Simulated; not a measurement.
# Atomic motion in the optical modes of TlCl

TlCl, hexagonal, space group P6₃/mmc (No. 194); a = 5.348 Å and c = 6.305 Å. Drawn are three of the zone-centre modes. The arrows give direction and relative size of each atom's displacement. Modes computed with PBEsol by linear response (a plane-wave cutoff of 420 eV and 6 × 6 × 4 k-points), at the computed lattice constants.

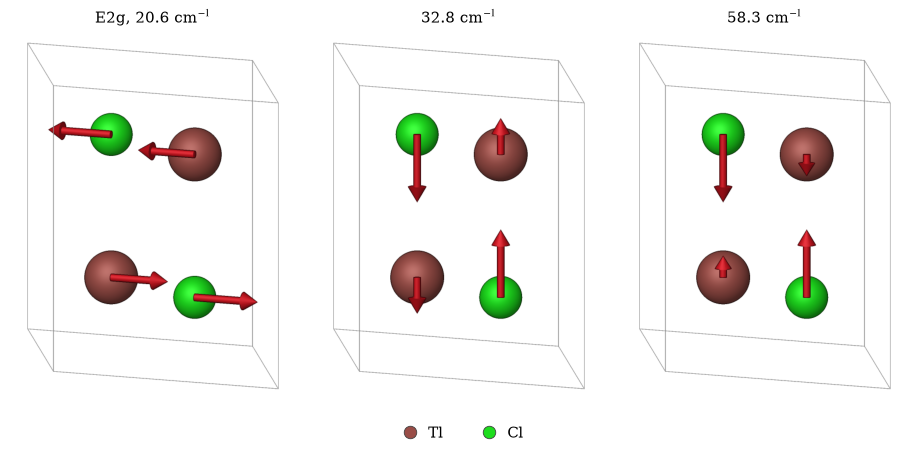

- The E2g mode at 20.6 cm⁻¹ is twofold, so the motion can also point elsewhere; in it Tl has 82 % of the kinetic energy.
- The mode at 32.8 cm⁻¹: Tl has 62 % of the kinetic energy.
- The mode at 58.3 cm⁻¹: Cl has 62 % of the kinetic energy.

The structure was drawn up for calculations; no measured crystal of this kind stands behind it. Its layers are held together partly by dispersion forces, which PBEsol leaves out, so spacings and soft modes between them are uncertain.

Measured cost: 4.1 min on 4 threads of Arm Neoverse V2, shared host (DFPT phonons and Raman tensors, PBEsol, TlCl, 4 atoms, k-mesh 6×6×4, cutoff 420 eV).
